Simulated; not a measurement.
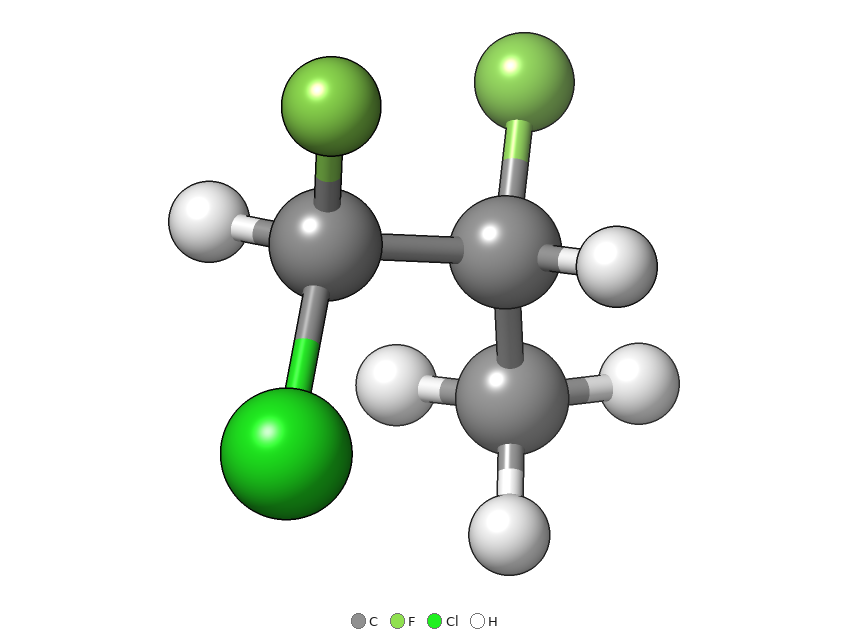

The picture shows the input geometry.

Input:

```yaml
crystal:
  periodic: [false, false, false]
  atoms:
    - {symbol: C, position_ang: [0.083418, -0.539354, 1.202463]}
    - {symbol: C, position_ang: [0.594494, 0.011281, -0.101903]}
    - {symbol: F, position_ang: [1.319064, -0.974689, -0.752394]}
    - {symbol: C, position_ang: [-0.496495, 0.427904, -1.069899]}
    - {symbol: F, position_ang: [0.060719, 0.877715, -2.219694]}
    - {symbol: Cl, position_ang: [-1.485921, 1.723217, -0.369162]}
    - {symbol: H, position_ang: [0.925193, -0.919287, 1.782227]}
    - {symbol: H, position_ang: [-0.614796, -1.360878, 1.027220]}
    - {symbol: H, position_ang: [-0.419366, 0.234332, 1.781486]}
    - {symbol: H, position_ang: [1.263482, 0.865005, 0.048632]}
    - {symbol: H, position_ang: [-1.164490, -0.402246, -1.308375]}
basis:
  gaussian: {orbitals: "6-31G*"}
hamiltonian: {xc: {name: revPBE}, dispersion: d3bj}
md: {timestep: 0.5 fs, n_steps: 30, ensemble: nve, temperature: 1000, initial_velocities: maxwell_boltzmann, seed: 391}
```

Command:

```sh
dft run in.yaml --threads 4 --pin off --events-out ev --progress --plain --max-ram 10444MiB
```

Output (its end):

```
mean field -21142.47035184 eV, -776.9714545490 hartree, gradient 1.4e-5 eV, S^2 0.000000; 0 other end points of the search recorded, 0 dependent functions left out
the calculation of the forces begins
reference -21142.47037775 eV, -776.9714555013 hartree; 29, 29 occupied and 75, 75 virtual orbitals, 1200 factors
1200 factors; their error is unknown
mean field -21142.47035184 eV, -776.9714545490 hartree, gradient 1.4e-5 eV, S^2 0.000000; 1 other end points of the search recorded, 0 dependent functions left out
the calculation of the forces begins
reference -21142.47037775 eV, -776.9714555013 hartree; 29, 29 occupied and 75, 75 virtual orbitals, 1200 factors
md step    30: t =    15.00 fs  T =   550.3 K  F+E_penalty+E_count = -21143.06549802 eV  E_kin = 0.640201 eV  conserved = -21142.42529684 eV  (51 SCF iters, 3 dispersion substeps)
Total energy: -21143.06552394 eV, -776.9933267201 hartree
Atom 0 at    -0.018671    -0.503308     1.213698 Å, force     0.667642    -0.517033     0.504823 eV/Å
Atom 1 at     0.687486     0.008160    -0.042883 Å, force    -0.767573     0.346974    -2.052877 eV/Å
Atom 2 at     1.368097    -1.027681    -0.863526 Å, force    -0.877467     1.264701     1.741171 eV/Å
Atom 3 at    -0.440835     0.476521    -1.024785 Å, force    -0.552142    -3.081431    -0.050842 eV/Å
Atom 4 at     0.071497     0.824752    -2.236874 Å, force    -0.012805     0.484205    -0.012739 eV/Å
Atom 5 at    -1.527984     1.749079    -0.345126 Å, force     0.152432     0.205402    -0.268895 eV/Å
Atom 6 at     0.703918    -0.528744     2.045212 Å, force     0.129091    -0.593274     0.014594 eV/Å
Atom 7 at    -0.447694    -1.541449     1.001794 Å, force     0.295734     1.214863     0.412728 eV/Å
Atom 8 at    -0.772582     0.238400     1.596440 Å, force     0.204296    -0.677595    -0.687518 eV/Å
Atom 9 at     1.358939     0.881399     0.034138 Å, force     0.374395    -0.407656     0.525915 eV/Å
Atom 10 at    -1.055361    -0.516835    -1.148055 Å, force     0.386397     1.760844    -0.126361 eV/Å
Dipole moment:    -0.041655    -0.092548     0.401427 e Å
```

Self-consistency was reached.

The run behind this (11 atoms in its input) took 26 s of wall time on 4 threads of Intel Xeon Platinum 8488C. The host was shared, so the time is rough. The program was a development build.
